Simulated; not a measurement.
# Nudged elastic band, with input and output: CH6AlFO2 (part 2 of 2)

Continued. System: CH6AlFO2. Method: RKS B3LYP/def2-SVP. It belongs to a series of runs on one base structure; here: band between the two ends.

Geometry of the input (Å):
```
Al -0.0765  0.1200  0.4387
C  1.0695  1.1398  -0.7631
O  -1.5406  -0.8590  -0.5019
O  0.3400  -1.4578  1.0511
H  -2.3853  -0.5837  -0.1084
F  -1.1278  0.9997  1.4310
H  0.4833  1.8573  -1.3637
H  1.8088  1.7325  -0.1954
H  1.6329  0.4997  -1.4632
H  -1.3075  -1.7196  -0.0900
H  1.1030  -1.7292  1.5647
```

### The program's output, continued
```
NEB iter  46: max|band force component| = 5.743e-2 eV/Å  barrier→ = 1.3928 eV  barrier← = 1.7411 eV  CI = image 4  Δτ_max = 0.0393 Å  (176 SCF iters)
NEB iter  47: max|band force component| = 1.090e-1 eV/Å  barrier→ = 1.3926 eV  barrier← = 1.7409 eV  CI = image 4  Δτ_max = 0.0197 Å  (181 SCF iters)
NEB iter  48: max|band force component| = 7.369e-2 eV/Å  barrier→ = 1.3917 eV  barrier← = 1.7400 eV  CI = image 4  Δτ_max = 0.0197 Å  (184 SCF iters)
NEB iter  49: max|band force component| = 5.140e-2 eV/Å  barrier→ = 1.3907 eV  barrier← = 1.7390 eV  CI = image 4  Δτ_max = 0.0295 Å  (169 SCF iters)
the calculation of the forces begins
reference -14540.22528704 eV, -534.3434235802 hartree; 25, 25 occupied and 79, 79 virtual orbitals, 1063 factors
1065 factors; integrals over basis functions are off by at most 1.3e-3 eV
mean field evaluation 2496: about -14538.5181 eV, gradient 5.7e-2 eV
mean field -14538.51809633 eV, -534.2806854785 hartree, gradient 1.0e-5 eV, S^2 0.000000; 1 other end points of the search recorded, 0 dependent functions left out
the calculation of the forces begins
reference -14538.51834179 eV, -534.2806944991 hartree; 25, 25 occupied and 79, 79 virtual orbitals, 1065 factors
NEB iter  50: max|band force component| = 4.815e-2 eV/Å  barrier→ = 1.3892 eV  barrier← = 1.7375 eV  CI = image 4  Δτ_max = 0.0000 Å  (355 SCF iters)
```

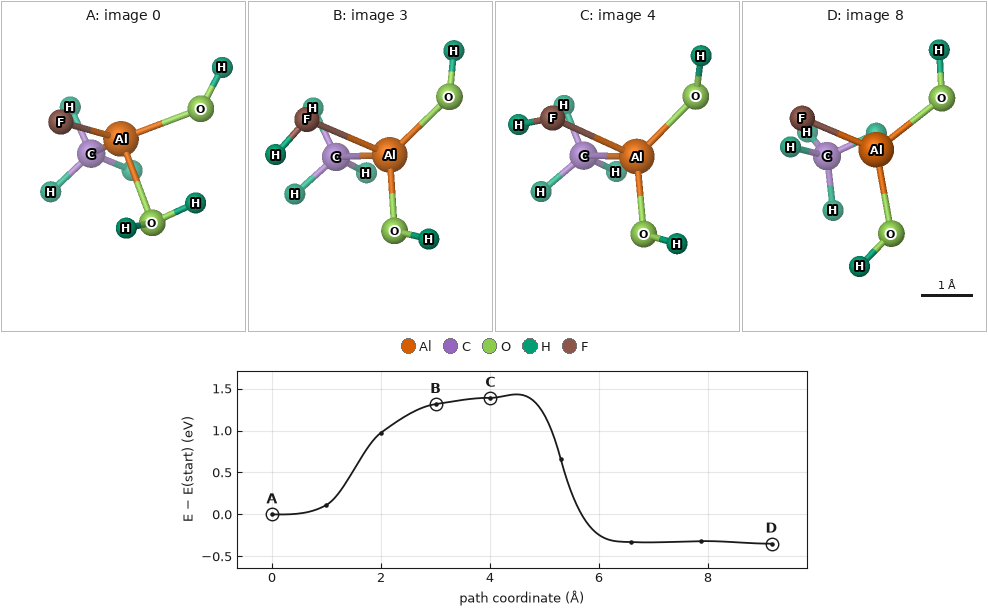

*Images of the last band (counted from 0; ball-and-stick, seen at a tilt) above the energy along the path; the line is a cubic interpolation that uses the forces.*

The highest image is number 4, 1.389 eV above the start and 1.737 eV above the end (the climbing image); the end lies 0.348 eV below the start. The path is 9.17 Å long. The band converged in 50 iterations.

```
Total energy: -14538.51834179 eV, -534.2806944991 hartree
Atom 0 at    -0.088206    -0.566167     0.035098 Å, force    -0.022345     0.026473     0.012192 eV/Å
Atom 1 at     0.801999     0.940763    -0.855161 Å, force     0.002982    -0.004278     0.000114 eV/Å
Atom 2 at    -1.424436    -1.217982    -0.822931 Å, force     0.003709    -0.000981    -0.002040 eV/Å
Atom 3 at     0.730130    -1.533833     1.173064 Å, force     0.041789    -0.045885    -0.020643 eV/Å
Atom 4 at    -0.945372     1.596323     0.864135 Å, force    -0.001025    -0.013195     0.005208 eV/Å
Atom 5 at    -1.116178     0.790333     1.311269 Å, force    -0.000666     0.012129    -0.001599 eV/Å
Atom 6 at     0.112454     1.591456    -1.423294 Å, force    -0.000266    -0.000675    -0.001047 eV/Å
Atom 7 at     1.403927     1.576767    -0.181540 Å, force    -0.000396    -0.004514     0.000148 eV/Å
Atom 8 at     1.510736     0.539521    -1.601359 Å, force     0.000801     0.003978    -0.004687 eV/Å
Atom 9 at    -1.799285    -2.079174    -0.618268 Å, force     0.000491    -0.000582     0.000067 eV/Å
Atom 10 at     0.814130    -1.638209     2.118887 Å, force    -0.025076     0.027530     0.012287 eV/Å
Dipole moment:    -0.137929     0.411207     0.456508 e Å
this run last wrote the band of iteration 50 to [file]
```

### The last band as extended XYZ (Å, eV, eV/Å)
```
11
Properties=species:S:1:pos:R:3:forces:R:3 image=0 energy=-14539.90727
Al   -0.0765    0.1200    0.4387   -0.0087  -0.0023  -0.0014
C     1.0695    1.1398   -0.7631    0.0076   0.0097  -0.0092
O    -1.5406   -0.8590   -0.5019   -0.0038   0.0041  -0.0106
O     0.3400   -1.4578    1.0511    0.0041   0.0049   0.0027
H    -2.3853   -0.5837   -0.1084   -0.0013   0.0001   0.0006
F    -1.1278    0.9997    1.4310    0.0017   0.0012   0.0027
H     0.4833    1.8573   -1.3637    0.0079  -0.0098   0.0120
H     1.8088    1.7325   -0.1954   -0.0045  -0.0080  -0.0106
H     1.6329    0.4997   -1.4632   -0.0100   0.0072   0.0082
H    -1.3075   -1.7196   -0.0900    0.0020  -0.0034  -0.0010
H     1.1030   -1.7292    1.5647    0.0050  -0.0037   0.0065
11
Properties=species:S:1:pos:R:3:forces:R:3 image=1 energy=-14539.79364
Al    0.0265   -0.0841    0.3956   -0.0077   0.1515   0.1206
C     1.0529    1.0791   -0.7709    0.0257   0.0274  -0.0037
O    -1.5812   -0.7672   -0.5443   -0.0481   0.0579   0.0410
O     0.5524   -1.5379    1.1547   -0.0215   0.0140  -0.0447
H    -2.1174   -0.2376    0.0982   -0.0880  -0.2775  -0.1790
F    -1.1617    0.7910    1.2920    0.0716  -0.0011   0.0705
H     0.3545    1.6647   -1.3937    0.0399   0.0238  -0.0239
H     1.6045    1.8034   -0.1469    0.0581   0.0443  -0.0473
H     1.7789    0.5918   -1.4402    0.0031  -0.0390   0.0115
H    -1.7904   -1.7073   -0.4232   -0.0035   0.0468   0.0882
H     1.2809   -1.5961    1.7786   -0.0296  -0.0483  -0.0332
11
Properties=species:S:1:pos:R:3:forces:R:3 image=2 energy=-14538.93235
Al    0.0346   -0.4162    0.1270    0.0285   0.0719   0.0371
C     1.0045    1.0037   -0.7730    0.0540   0.0117  -0.0075
O    -1.4911   -0.8796   -0.6213   -0.0806   0.1352   0.1284
O     0.5904   -1.5779    1.2555   -0.0019   0.0096   0.0049
H    -1.9116    0.4084    0.5085   -0.0930  -0.4167  -0.0825
F    -1.2998    0.8130    1.1392   -0.0336   0.0560  -0.0693
H     0.2774    1.6049   -1.3466    0.0458   0.0048  -0.0052
H     1.4965    1.6812   -0.0554    0.0570   0.0179  -0.0186
H     1.7696    0.6495   -1.4816    0.0461  -0.0072  -0.0078
H    -1.8094   -1.7903   -0.6033   -0.0542   0.1316   0.0492
H     1.3389   -1.4970    1.8510    0.0319  -0.0149  -0.0286
11
Properties=species:S:1:pos:R:3:forces:R:3 image=3 energy=-14538.59256
Al   -0.0349   -0.5438    0.0655    0.0113  -0.0095   0.0013
C     0.9250    0.9324   -0.7885    0.0153  -0.0029   0.0082
O    -1.3982   -1.1120   -0.8186   -0.0114   0.0264   0.0056
O     0.5537   -1.6097    1.2711   -0.0250  -0.0048   0.0143
H    -1.6838    1.2704    0.6615   -0.0808  -0.0324  -0.0205
F    -1.1799    0.7814    1.2790    0.0066   0.0028  -0.0033
H     0.2301    1.5643   -1.3715    0.0170   0.0000   0.0040
H     1.4522    1.5898   -0.0762    0.0142  -0.0046   0.0031
H     1.6777    0.5652   -1.5071    0.0102  -0.0097   0.0044
H    -1.7896   -1.9711   -0.6323   -0.0137   0.0220   0.0129
H     1.2476   -1.4672    1.9171    0.0563   0.0126  -0.0301
11
Properties=species:S:1:pos:R:3:forces:R:3 image=4 energy=-14538.51810
Al   -0.0882   -0.5662    0.0351   -0.0223   0.0265   0.0122
C     0.8020    0.9408   -0.8552    0.0030  -0.0043   0.0001
O    -1.4244   -1.2180   -0.8229    0.0037  -0.0010  -0.0020
O     0.7301   -1.5338    1.1731    0.0418  -0.0459  -0.0206
H    -0.9454    1.5963    0.8641   -0.0010  -0.0132   0.0052
F    -1.1162    0.7903    1.3113   -0.0007   0.0121  -0.0016
H     0.1125    1.5915   -1.4233   -0.0003  -0.0007  -0.0010
H     1.4039    1.5768   -0.1815   -0.0004  -0.0045   0.0001
H     1.5107    0.5395   -1.6014    0.0008   0.0040  -0.0047
H    -1.7993   -2.0792   -0.6183    0.0005  -0.0006   0.0001
H     0.8141   -1.6382    2.1189   -0.0251   0.0275   0.0123
11
Properties=species:S:1:pos:R:3:forces:R:3 image=5 energy=-14539.24179
Al   -0.3600   -0.5577    0.3468   -0.6823   0.0133   0.8045
C     0.6103    1.1850   -0.6975   -0.4746   0.6834   0.4901
O    -1.4326   -1.1956   -0.8173    0.1057  -0.0048  -0.1134
O     0.7931   -1.5468    1.1248    0.1369  -0.0045  -0.0786
H    -0.2356    1.3013    0.2097    1.7039  -0.8237  -1.7658
F    -1.0928    0.6320    1.3918   -0.0833  -0.4768   0.1348
H     0.1227    1.7540   -1.4918    0.0595   0.4434  -0.1594
H     1.4596    1.7099   -0.2504    0.0814   0.4161  -0.0572
H     1.1249    0.3715   -1.2839   -0.9096  -0.3454   0.9424
H    -1.8520   -2.0388   -0.6144    0.0113   0.0164  -0.1460
H     0.8622   -1.6152    2.0821    0.0511   0.0825  -0.0514
11
Properties=species:S:1:pos:R:3:forces:R:3 image=6 energy=-14540.23653
Al   -0.6902   -0.7049    0.7230   -0.0129   0.0211   0.0076
C     0.6678    1.2839   -0.8070   -0.0041   0.0269  -0.0017
O    -1.6242   -1.2274   -0.5900   -0.0148  -0.0198   0.0153
O     0.6707   -1.5746    1.2424   -0.0263  -0.0181  -0.0199
H     0.0277    1.4562    0.0740    0.0163  -0.0002  -0.0117
F    -1.2993    0.5394    1.6543   -0.0140  -0.0223   0.0158
H     0.3423    1.9871   -1.5861    0.0162   0.0060  -0.0036
H     1.7140    1.4711   -0.5322    0.0136  -0.0150  -0.0137
H     0.5687    0.2670   -1.2169   -0.0254  -0.0008   0.0026
H    -1.5039   -2.0692   -1.0366    0.0219   0.0061  -0.0241
H     1.1262   -1.4288    2.0752    0.0297   0.0161   0.0333
11
Properties=species:S:1:pos:R:3:forces:R:3 image=7 energy=-14540.22503
Al   -0.5830   -0.8857    0.7246    0.0000   0.0008   0.0001
C     0.6504    1.2686   -0.8179   -0.0003   0.0006   0.0001
O    -1.3077   -1.5982   -0.6295   -0.0026   0.0037   0.0017
O     0.8808   -1.5307    1.2775   -0.0015   0.0002  -0.0002
H    -0.0504    1.3724    0.0269    0.0008  -0.0002   0.0006
F    -1.3992    0.2662    1.6207    0.0008   0.0024   0.0003
H     0.2109    1.7733   -1.6892    0.0005   0.0048   0.0010
H     1.5997    1.7469   -0.5411    0.0016  -0.0035   0.0006
H     0.8470    0.2197   -1.0869   -0.0044  -0.0001  -0.0034
H    -2.1720   -1.3601   -0.9748    0.0060  -0.0077  -0.0007
H     1.3236   -1.2726    2.0898   -0.0008  -0.0010   0.0000
11
Properties=species:S:1:pos:R:3:forces:R:3 image=8 energy=-14540.25556
Al   -0.5838   -0.8815    0.6902    0.0052  -0.0054  -0.0074
C     0.6552    1.2639   -0.7650    0.0131  -0.0014  -0.0025
O    -1.4081   -1.4690   -0.6667   -0.0049  -0.0012   0.0066
O     0.8782   -1.6297    1.1152   -0.0046   0.0090   0.0019
H    -0.1468    1.5109   -0.0510   -0.0015   0.0042   0.0009
F    -1.3034    0.2343    1.7043    0.0024  -0.0008  -0.0010
H     0.2297    1.0525   -1.7545   -0.0015  -0.0025   0.0039
H     1.3333    2.1276   -0.8205   -0.0072  -0.0030   0.0029
H     1.2442    0.3972   -0.4208   -0.0050   0.0027  -0.0034
H    -2.2924   -1.1982   -0.9264    0.0042   0.0020  -0.0023
H     1.3937   -1.4083    1.8952   -0.0001  -0.0037   0.0003
```

### Key numbers

- outcome: converged
- highest image above the start: 1.389 eV
- highest image above the end: 1.738 eV
- wall time: 15 min (CPU time 28 min)
- peak memory: 0.22 GiB

Whether the highest image is a saddle point, and of what order, was not checked.

Hardware used: 2 threads of Arm Neoverse V1. The host was shared, and the program was a development build.
